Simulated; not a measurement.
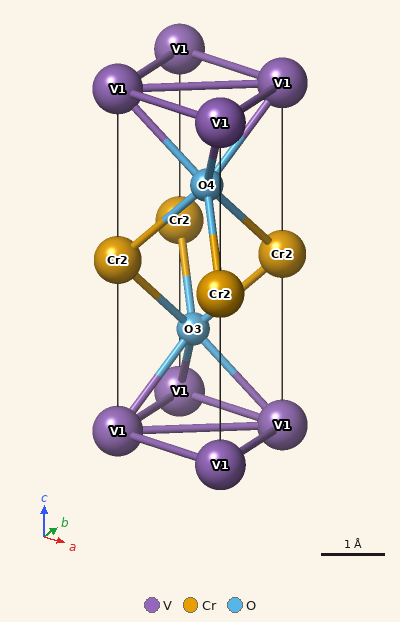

Fig. 1: The input geometry (ball-and-stick view of the cell of the calculation, seen slightly off an axis; atoms are numbered from 1 in the order of the input). An atom can appear more than once, as a periodic image.

## Run report: VCrO$_{2}$, geometry relaxation

- system: VCrO$_{2}$ (P-3m1, 4 atoms in the cell)
- method: DFT, PBE, plane waves, PAW, no spin polarisation

The structure was made by a generator, so it may or may not be a known phase. Figures and captions count atoms from 1; the log counts them from 0 in places.

**The input**
```yaml
crystal:
  lattice:
    - [2.6532045697, 0.0, 0.0]
    - [-1.3266022849, 2.2977425588, 0.0]
    - [0.0, 0.0, 5.6523485059]
  atoms:
    - { symbol: V, position: [0.0, 0.0, 0.0] }
    - { symbol: Cr, position: [0.0, 0.0, 0.5] }
    - { symbol: O, position: [0.3333333333, 0.6666666667, 0.2541099765] }
    - { symbol: O, position: [0.6666666667, 0.3333333333, 0.7458900235] }
basis:
  ecutwfc: 420
kpoints:
  mp_grid: { grid: [27, 27, 12] }
hamiltonian:
  xc: pbe
scf:
  occupations: { method: gaussian, width: 0.1 }
output:
  forces: true
  eigenvalues: true
  stress: true
relax:
  adjacent_minimum: "off"
  f_tol: 0.01
  max_steps: 80
  cell: { stress_tol: 0.05 }
```

Run on 1 thread of Intel Xeon @ 2.50GHz (Skylake/Cascade Lake), 189 GiB of memory available, shared host.

Launch command:
```bash
dft run input.yaml --threads 1 --pin off --max-ram 2560MiB --backend cpu --events-out ev --progress --plain --runs-dir out
```

**The program's output**
```
Engine: dft, x86_64-unknown-linux-gnu
Pseudopotentials: kind: paw
Pseudopotential: V, paw, valence charge 13, recommended cutoff 420 eV (normal), V.paw
Pseudopotential: Cr, paw, valence charge 14, recommended cutoff 420 eV (normal), Cr.paw
Pseudopotential: O, paw, valence charge 6, recommended cutoff 420 eV (normal), O.paw
Functional definition: PBE
  parameter kappa = 0.804
  parameter beta = 0.06672455060314922
  exchange = pbe_x(kappa = kappa, mu = beta*pi^2/3)
  correlation = pbe_c(beta = beta)
Crystal: 4 atoms, lattice volume = 34.459 Å³
Basis set: ecut = 420 eV, 697 PW (Γ), exchange–correlation on 36×36×80 points (8 copies of the dense FFT grid, shifted against one another)
Bands: 24, of which v1, the nominal top of the filled ones, is band 20 counted from 1 (19 counted from 0)
Symmetry: 12 space group operations
Space group: P-3m1 (ITA 164), of the structure as read, at distance tolerance 3.3e-5 Å
k-points: 830 of 8748
Non-local potential: V, projectors of the file, l = 0: 3, l = 1: 2, l = 2: 3, l = 3: 1
Non-local potential: Cr, projectors of the file, l = 0: 3, l = 1: 2, l = 2: 3, l = 3: 1
Non-local potential: O, projectors of the file, l = 0: 2, l = 1: 2, l = 2: 1
PAW form: soft (Blöchl's): semilocal exchange-correlation on the pseudo side does not see the compensation charge
PAW one-centre angular grid: V, 590 points (default); XC on 64 Gauss nodes
PAW one-centre angular grid: Cr, 590 points (default); XC on 64 Gauss nodes
PAW one-centre angular grid: O, 110 points (default); XC on 64 Gauss nodes
Initial density: superposition of atomic densities (neutral atoms: chi_scale 0, normalization atom), corrected by the library's trained network
Initial wavefunctions: pseudopotential atomic-orbital guess
Functional: x = pbe(κ = 0.804, μ = 0.2195149727645171), c = pbe(β = 0.06672455060314922)
SCF iter   1: F=—  HF=-7425.563778 eV  |F-HF|=—  |Δ(HF+E_count)|=         —  Δρ=2.64e-2  dr2=3.89e-1  ethr=1.77e-3  ⟨swp⟩=3.9  Hψ=67833  notcnv=0
preconditioner: auto → Kerker (q_TF=auto, 2.785 Å⁻¹)  [metal: Δε(μ)=0.001 eV  Ē_g=8.980 eV  σ=0.100 eV  W_gap=0.00  n_scr=10 (ndim 8)  ℏωp=30.3 eV  f_vac=0.000  D(μ)=3.10/eV (n_scr^D=36)]
SCF iter   2: F=—  HF=-7425.540284 eV  |F-HF|=—  |Δ(HF+E_count)|=   2.35e-2  Δρ=1.06e-2  dr2=8.16e-2  ethr=9.97e-4  ⟨swp⟩=2.0  Hψ=29642  notcnv=0  defer=185
SCF iter   3: F=—  HF=-7425.534771 eV  |F-HF|=—  |Δ(HF+E_count)|=   5.51e-3  Δρ=2.62e-3  dr2=6.03e-3  ethr=2.09e-4  ⟨swp⟩=1.0  Hψ=19731  notcnv=0  defer=185
SCF iter   4: F=—  HF=-7425.534117 eV  |F-HF|=—  |Δ(HF+E_count)|=   6.54e-4  Δρ=8.48e-4  dr2=2.18e-4  ethr=1.55e-5  ⟨swp⟩=1.2  Hψ=21366  notcnv=0  defer=185
SCF iter   5: F=—  HF=-7425.534087 eV  |F-HF|=—  |Δ(HF+E_count)|=   3.02e-5  Δρ=3.33e-4  dr2=3.95e-5  ethr=5.59e-7  ⟨swp⟩=2.0  Hψ=30481  notcnv=0  defer=185
SCF iter   6: F=—  HF=-7425.534137 eV  |F-HF|=—  |Δ(HF+E_count)|=   5.03e-5  Δρ=7.35e-5  dr2=1.24e-6  ethr=1.01e-7  ⟨swp⟩=2.0  Hψ=28210  notcnv=0  defer=187
SCF iter   7: F=—  HF=-7425.534138 eV  |F-HF|=—  |Δ(HF+E_count)|=   5.47e-7  Δρ=3.25e-5  dr2=4.88e-7  ethr=2.56e-10  ⟨swp⟩=6.0  Hψ=80419  notcnv=0
SCF iter   8: F=-7425.534138 eV  HF=-7425.534138 eV  |F-HF|=4.38e-8  |Δ(HF+E_count)|=   4.87e-9  Δρ=1.10e-5  dr2=5.53e-8  ethr=2.56e-10  ⟨swp⟩=3.0  Hψ=67159  notcnv=0
SCF 1 converged in 8 iterations: F = -7425.534138 eV  dr2 = 5.53e-8
  greatest PAW one-centre occupation: 1.000 electrons in one spin orbital (limit 2), on the Cr atom at site 1 (counted from 0), in its partial waves of l = 0
relax step   1: F+E_penalty+E_count = -7425.53413763 eV  Δ(F+E_penalty+E_count) = +0.000e0 eV  max|allowed force component| = 3.040e-3 eV/Å  Δτ_max = 0.0000 Å  P = -0.158 GPa  Ω = 34.459 Å³  (8 SCF iters, dr2 threshold 1.00e-7 eV, accepted)
Crystal: 4 atoms, lattice volume = 34.460 Å³
Initial density: handed on by an earlier stage of this run
Initial wavefunctions: those handed on with the density
iter 1 solved again at ethr=1.85e-7 eV; its pass at ethr=3.10e-3 eV (dr2=7.23e-5 eV) is discarded
SCF iter   1: F=—  HF=-7425.534220 eV  |F-HF|=—  |Δ(HF+E_count)|=         —  Δρ=4.95e-4  dr2=7.55e-5  ethr=1.85e-7  ⟨swp⟩=2.8  Hψ=109443  notcnv=0
preconditioner: auto → Kerker (q_TF=auto, 2.785 Å⁻¹)  [metal: Δε(μ)=0.002 eV  Ē_g=8.841 eV  σ=0.100 eV  W_gap=0.01  n_scr=10 (ndim 8)  ℏωp=30.3 eV  f_vac=0.000  D(μ)=3.23/eV (n_scr^D=36)]
SCF iter   2: F=—  HF=-7425.534262 eV  |F-HF|=—  |Δ(HF+E_count)|=   4.24e-5  Δρ=2.38e-4  dr2=2.53e-5  ethr=1.85e-7  ⟨swp⟩=2.0  Hψ=22511  notcnv=0
SCF iter   3: F=—  HF=-7425.534259 eV  |F-HF|=—  |Δ(HF+E_count)|=   3.83e-6  Δρ=8.45e-5  dr2=3.63e-6  ethr=6.49e-8  ⟨swp⟩=1.3  Hψ=20151  notcnv=0
iter 4 did not close the SCF: its close was put off for the readings that it lacked (scf_convergence_deferred on its scf_iter line)
SCF iter   4: F=-7425.534258 eV  HF=-7425.534258 eV  |F-HF|=2.12e-7  |Δ(HF+E_count)|=   8.98e-7  Δρ=2.72e-5  dr2=3.24e-7  ethr=9.30e-9  ⟨swp⟩=2.2  Hψ=26526  notcnv=0
iter 5 did not close the SCF: its close was put off for the readings that it lacked (scf_convergence_deferred on its scf_iter line)
SCF iter   5: F=-7425.534258 eV  HF=-7425.534258 eV  |F-HF|=6.31e-9  |Δ(HF+E_count)|=   5.05e-8  Δρ=1.03e-5  dr2=1.63e-8  ethr=8.30e-10  ⟨swp⟩=2.0  Hψ=26757  notcnv=0
SCF iter   6: F=-7425.534258 eV  HF=-7425.534258 eV  |F-HF|=1.66e-10  |Δ(HF+E_count)|=   2.66e-9  Δρ=2.27e-6  dr2=9.37e-10  ethr=4.18e-11  ⟨swp⟩=1.7  Hψ=56974  notcnv=0
SCF 2 converged in 6 iterations: F = -7425.534258 eV  dr2 = 9.37e-10
relax step   2: F+E_penalty+E_count = -7425.53425768 eV  Δ(F+E_penalty+E_count) = -1.200e-4 eV  max|allowed force component| = 2.078e-3 eV/Å  Δτ_max = 0.0001 Å  P = -0.110 GPa  Ω = 34.460 Å³  energy of the carried Pulay correction = -2.501e-5 eV  (6 SCF iters, dr2 threshold 4.00e-7 eV, accepted)
Crystal: 4 atoms, lattice volume = 34.450 Å³
iter 1 solved again at ethr=1.50e-7 eV; its pass at ethr=3.10e-3 eV (dr2=5.83e-5 eV) is discarded
SCF iter   1: F=—  HF=-7425.534264 eV  |F-HF|=—  |Δ(HF+E_count)|=         —  Δρ=2.72e-4  dr2=5.78e-5  ethr=1.50e-7  ⟨swp⟩=2.3  Hψ=102684  notcnv=0
preconditioner: auto → Kerker (q_TF=auto, 2.785 Å⁻¹)  [metal: Δε(μ)=0.003 eV  Ē_g=8.846 eV  σ=0.100 eV  W_gap=0.02  n_scr=10 (ndim 8)  ℏωp=30.3 eV  f_vac=0.000  D(μ)=3.23/eV (n_scr^D=36)]
SCF iter   2: F=—  HF=-7425.534317 eV  |F-HF|=—  |Δ(HF+E_count)|=   5.24e-5  Δρ=1.30e-4  dr2=1.60e-5  ethr=1.48e-7  ⟨swp⟩=1.0  Hψ=19920  notcnv=0
SCF iter   3: F=—  HF=-7425.534316 eV  |F-HF|=—  |Δ(HF+E_count)|=   9.25e-7  Δρ=2.64e-5  dr2=6.65e-7  ethr=4.09e-8  ⟨swp⟩=1.0  Hψ=19929  notcnv=0
iter 4 did not close the SCF: its close was put off for the readings that it lacked (scf_convergence_deferred on its scf_iter line)
SCF iter   4: F=-7425.534316 eV  HF=-7425.534316 eV  |F-HF|=2.64e-8  |Δ(HF+E_count)|=   7.81e-8  Δρ=1.05e-5  dr2=3.96e-8  ethr=1.71e-9  ⟨swp⟩=2.2  Hψ=25345  notcnv=0
iter 5 did not close the SCF: its close was put off for the readings that it lacked (scf_convergence_deferred on its scf_iter line)
SCF iter   5: F=-7425.534316 eV  HF=-7425.534316 eV  |F-HF|=1.66e-9  |Δ(HF+E_count)|=   6.79e-9  Δρ=3.37e-6  dr2=3.15e-9  ethr=1.02e-10  ⟨swp⟩=2.1  Hψ=27896  notcnv=0
SCF iter   6: F=-7425.534316 eV  HF=-7425.534316 eV  |F-HF|=7.80e-10  |Δ(HF+E_count)|=  1.80e-10  Δρ=1.17e-6  dr2=9.38e-10  ethr=8.08e-12  ⟨swp⟩=1.1  Hψ=58652  notcnv=0
SCF 3 converged in 6 iterations: F = -7425.534316 eV  dr2 = 9.38e-10
relax step   3: F+E_penalty+E_count = -7425.53431554 eV  Δ(F+E_penalty+E_count) = -5.786e-5 eV  max|allowed force component| = 9.911e-4 eV/Å  Δτ_max = 0.0001 Å  P = -0.010 GPa  Ω = 34.450 Å³  energy of the carried Pulay correction = +2.001e-5 eV  (6 SCF iters, dr2 threshold 1.61e-7 eV, accepted)
Initial wavefunctions: pseudopotential atomic-orbital guess (no wavefunctions were taken with the density)
iter 1 solved again at ethr=1.50e-8 eV; its pass at ethr=3.10e-3 eV (dr2=5.85e-6 eV) is discarded
SCF iter   1: F=—  HF=-7425.534259 eV  |F-HF|=—  |Δ(HF+E_count)|=         —  Δρ=1.51e-5  dr2=1.37e-8  ethr=1.50e-8  ⟨swp⟩=3.3  Hψ=126831  notcnv=0
SCF iter   2: F=—  HF=-7425.534313 eV  |F-HF|=—  |Δ(HF+E_count)|=   5.46e-5  Δρ=7.63e-6  dr2=2.99e-9  ethr=3.51e-11  ⟨swp⟩=2.6  Hψ=37134  notcnv=0
SCF iter   3: F=—  HF=-7425.534313 eV  |F-HF|=—  |Δ(HF+E_count)|=   6.86e-9  Δρ=2.69e-6  dr2=3.32e-10  ethr=7.66e-12  ⟨swp⟩=2.0  Hψ=26052  notcnv=0
iter 4 did not close the SCF: its close was put off for the readings that it lacked (scf_convergence_deferred on its scf_iter line)
SCF iter   4: F=-7425.534313 eV  HF=-7425.534313 eV  |F-HF|=2.73e-12  |Δ(HF+E_count)|=   1.08e-9  Δρ=2.08e-7  dr2=6.84e-12  ethr=1.00e-12  ⟨swp⟩=2.0  Hψ=28808  notcnv=0
iter 5 did not close the SCF: its close was put off for the readings that it lacked (scf_convergence_deferred on its scf_iter line)
SCF iter   5: F=-7425.534313 eV  HF=-7425.534313 eV  |F-HF|=1.82e-12  |Δ(HF+E_count)|=  4.55e-12  Δρ=8.60e-8  dr2=4.23e-12  ethr=1.00e-12  ⟨swp⟩=1.0  Hψ=19920  notcnv=0
iter 6 did not close the SCF: its close was put off for the readings that it lacked (scf_convergence_deferred on its scf_iter line)
SCF iter   6: F=-7425.534313 eV  HF=-7425.534313 eV  |F-HF|=1.82e-12  |Δ(HF+E_count)|=  1.82e-12  Δρ=4.90e-8  dr2=1.17e-12  ethr=1.00e-12  ⟨swp⟩=1.0  Hψ=19920  notcnv=0
iter 7 did not close the SCF: its close was put off for the readings that it lacked (scf_convergence_deferred on its scf_iter line)
SCF iter   7: F=-7425.534313 eV  HF=-7425.534313 eV  |F-HF|=9.09e-13  |Δ(HF+E_count)|=  2.73e-12  Δρ=1.31e-8  dr2=7.78e-14  ethr=1.00e-12  ⟨swp⟩=1.0  Hψ=19920  notcnv=0
SCF iter   8: F=-7425.534313 eV  HF=-7425.534313 eV  |F-HF|=9.09e-13  |Δ(HF+E_count)|=  9.09e-13  Δρ=5.71e-9  dr2=1.27e-14  ethr=1.00e-12  ⟨swp⟩=1.7  Hψ=43893  notcnv=0
SCF 4 converged in 8 iterations: F = -7425.534313 eV  dr2 = 1.27e-14
relax step   4: F+E_penalty+E_count = -7425.53431349 eV  Δ(F+E_penalty+E_count) = +2.052e-6 eV  max|allowed force component| = 9.512e-4 eV/Å  Δτ_max = 0.0000 Å  P = -0.010 GPa  Ω = 34.450 Å³  stress off target by 2.55e-2 GPa  SCF on the basis re-selected at this cell (its energy is not comparable with the rows above)  (8 SCF iters)
```

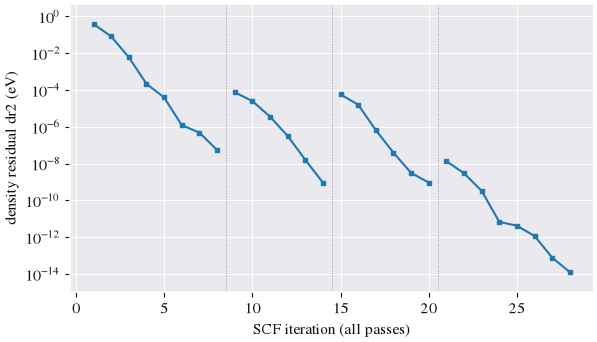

Fig. 2: Convergence of the self-consistent field: density residual dr2 against the SCF iteration. The dotted lines part the SCF passes of the relaxation: geometry steps, rejected trials and re-solves on a re-selected basis. The passes take 8, 6, 6 and 8 iterations.

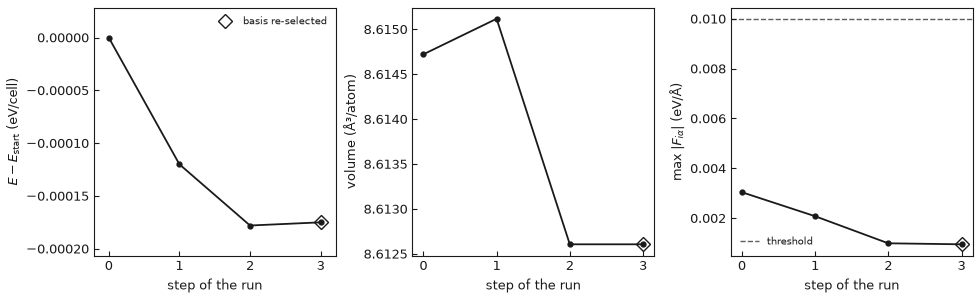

Fig. 3: Progress of the relaxation, step by step (the first geometry is step 0 here and step 1 in the log). The atoms keep their places relative to the cell (all moves are under 0.005 Å). The space group stays P-3m1 (No. 164). Over 2 geometry steps the energy falls by 0.2 meV per cell of the calculation. Largest force component: 0.003 eV/Å at the start, 0.00095 eV/Å at the end. The pressure goes from −0.16 to −0.01 GPa. A last SCF at the same geometry on a re-selected plane-wave basis shifts the energy by +0.0 meV per cell of the calculation.

```
basis re-selected at this cell: Δ(F+E_penalty+E_count) = +2.052e-6 eV, ΔP = -0.000 GPa vs the last step (what re-selecting the basis moved, of the pressure what is left beyond the Pulay correction that the steps carried, after the strain that the cell walked since its last selection, with what the two solves' SCF thresholds leave and, on support functions, any second-order correction that the steps lacked; it is no measure of the basis error at this ecutwfc). This SCF's stress stands 2.55e-2 GPa from its target on what of the cell is left free (relax.cell.stress_tol is 5.00e-2 GPa) and its largest allowed force component is 9.51e-4 eV/Å (relax.f_tol is 1.00e-2 eV/Å): within both
SCF converged after 8 iterations
Free energy (F): -7425.534313 eV
Harris-Foulkes:  -7425.534313 eV  (|F-HF|=9.09e-13)
Internal energy: -7425.518177 eV  (E = F + TS)
E sigma→0 (E₀):  -7425.526245 eV
Entropy (-TS):   -0.016136 eV (-4.034 meV/atom)
Fermi energy:    18.501141 eV
--- Per-component energies (eV) ---
  E_band       = -230.833466
  E_kinetic    = 1036.289436
  E_local      = -2486.214689  (includes V_loc(G=0)·N_el)
  E_nonlocal   = 132.952333
  E_hartree    = 1065.589273
  E_xc         = -418.237847
  E_vxc        = -532.917324  (∫ρ·V_xc dr)
  E_paw        = -2626.455840  (= ΣΔE_a)
  E_vpaw       = -512.127202  (= ΣTr[D̂ρ^β])
  E_aug_tail   = 0.005433  (compensation charges beyond the density's cutoff)
  E_ewald      = -4129.446277
  E_smearing   = -0.016136  (= −TS)
  E_closure    = 0.000000  (closes the sum)
  Σ components = -7425.534313   (vs F -7425.534313, Δ=0.00e0)
--- Forces (eV/Å), atoms counted from 1 ---
  atom   1  V      0.00000000     0.00000000     0.00000000
  atom   2  Cr    -0.00000000     0.00000000     0.00000000
  atom   3  O      0.00000000     0.00000000     0.00095119
  atom   4  O     -0.00000000    -0.00000000    -0.00095119
  max |Σ_I F_I| component: 1.85e-17 eV/Å
--- Stress (GPa, compression-positive) ---
       -0.002923      -0.000000       0.000000
       -0.000000      -0.002923      -0.000000
        0.000000      -0.000000      -0.025486
  P = ⅓ Tr σ = -0.0104 GPa (-0.104 kbar)
--- Band table (eV; the first three rows and the last of 830) ---
  k-point 0: bands = ["-54.0256", "-46.5339", "-25.6672", "-25.0509", "-25.0509", "-20.6678", "-19.9089", "-19.9089", "-3.8916", "-2.8037", "8.5594", "12.3953", "12.7097", "12.7097", "14.3744", "14.3744", "14.6088", "17.3754", "17.3754", "17.9183", "17.9183", "17.9830", "19.2806", "19.2806"]
  k-point 1: bands = ["-54.0256", "-46.5339", "-25.6669", "-25.0509", "-25.0509", "-20.6683", "-19.9089", "-19.9089", "-3.8746", "-2.8242", "8.6068", "12.2634", "12.7293", "12.7293", "14.3292", "14.3292", "14.7230", "17.4082", "17.4082", "17.9335", "17.9374", "17.9374", "19.2793", "19.2793"]
  k-point 2: bands = ["-54.0256", "-46.5339", "-25.6662", "-25.0509", "-25.0509", "-20.6698", "-19.9089", "-19.9089", "-3.8245", "-2.8837", "8.7466", "11.9302", "12.7873", "12.7873", "14.2027", "14.2027", "15.0053", "17.4885", "17.4885", "17.7892", "17.9971", "17.9971", "19.2779", "19.2779"]
  k-point 829: bands = ["-53.9351", "-46.3778", "-25.5491", "-25.4032", "-25.4032", "-20.4747", "-20.4604", "-20.4604", "-2.0988", "-2.0988", "10.0615", "10.0615", "10.8979", "10.8979", "10.9018", "10.9417", "17.1960", "17.1960", "18.7922", "18.9321", "18.9321", "19.1224", "19.1224", "19.7007"]
--- Relaxed structure (3 steps of the walk, 3 accepted, 1 SCFs on fresh bases) ---
  F+E_penalty+E_count = -7425.53431349 eV   max|allowed force component| = 9.512e-4 eV/Å   (the final SCF, on the basis selected at the relaxed cell)
  cell:  # Å, volume = 34.4504 Å³
    - [2.6551514552317905, 2.888866917816942e-11, -1.8087720896347664e-30]
    - [-1.3275757276409135, 2.2994286111115065, -1.4388807944807346e-19]
    - [0.0, -3.5395852671828817e-19, 5.6426788081788075]
  atoms:
    - { symbol: V, position: [1.0591788922429237e-34, 2.733918900737335e-35, 1.064784145904642e-36] }
    - { symbol: Cr, position: [1.2037062152420224e-34, 2.407412430484045e-35, 0.4999999999999999] }
    - { symbol: O, position: [0.33333333333333326, 0.6666666666666666, 0.254132142513957] }
    - { symbol: O, position: [0.6666666666666665, 0.33333333333333326, 0.7458678574860428] }
```

**Trajectory as extended XYZ (Å, eV, eV/Å), 4 frames, from step=1 to step=4**
```
4
Lattice="2.6532 0.0000 0.0000 -1.3266 2.2977 0.0000 0.0000 0.0000 5.6523" Properties=species:S:1:pos:R:3:forces:R:3 step=1 energy=-7425.53414 pressure_GPa=-0.16
V     0.0000    0.0000    0.0000    0.0000   0.0000   0.0000
Cr    0.0000    0.0000    2.8262    0.0000   0.0000   0.0000
O     0.0000    1.5318    1.4363    0.0000   0.0000   0.0030
O     1.3266    0.7659    4.2160    0.0000   0.0000  -0.0030
4
Lattice="2.6549 0.0000 0.0000 -1.3275 2.2992 0.0000 0.0000 0.0000 5.6454" Properties=species:S:1:pos:R:3:forces:R:3 step=2 energy=-7425.53426 pressure_GPa=-0.11
V     0.0000    0.0000    0.0000    0.0000   0.0000   0.0000
Cr    0.0000    0.0000    2.8227    0.0000   0.0000   0.0000
O     0.0000    1.5328    1.4346    0.0000   0.0000   0.0021
O     1.3275    0.7664    4.2108    0.0000   0.0000  -0.0021
4
Lattice="2.6552 0.0000 0.0000 -1.3276 2.2994 0.0000 0.0000 0.0000 5.6427" Properties=species:S:1:pos:R:3:forces:R:3 step=3 energy=-7425.53432 pressure_GPa=-0.01
V     0.0000    0.0000    0.0000    0.0000   0.0000   0.0000
Cr    0.0000    0.0000    2.8213    0.0000   0.0000   0.0000
O     0.0000    1.5330    1.4340    0.0000   0.0000   0.0010
O     1.3276    0.7665    4.2087    0.0000   0.0000  -0.0010
4
Lattice="2.6552 0.0000 0.0000 -1.3276 2.2994 0.0000 0.0000 0.0000 5.6427" Properties=species:S:1:pos:R:3:forces:R:3 step=4 energy=-7425.53431 pressure_GPa=-0.01
V     0.0000    0.0000    0.0000    0.0000   0.0000   0.0000
Cr    0.0000    0.0000    2.8213    0.0000   0.0000   0.0000
O     0.0000    1.5330    1.4340    0.0000   0.0000   0.0010
O     1.3276    0.7665    4.2087    0.0000   0.0000  -0.0010
```

**Results in brief**

```tsv
quantity	value
outcome	converged
space group (tolerance 0.01 Å)	P-3m1 (164)
electrons treated	39
free energy	−7425.5343 eV
Fermi energy	18.501 eV
gap on the k-point mesh	none (metallic)
pressure	−0.01 GPa
final volume	34.45 Å³
largest force (length of the vector) at the end	0.001 eV/Å
final cell	a = 2.655 Å, b = 2.655 Å, c = 5.643 Å, α = 90.00°, β = 90.00°, γ = 120.00°
wall time	4.2 min
peak memory	0.87 GiB
```

**Remarks**

Settings chosen away from the usual ones: kpoints.mp_grid.grid set to [27, 27, 12] (from [18, 18, 8]). The run has no spin polarisation, so a magnetic state may lie lower.
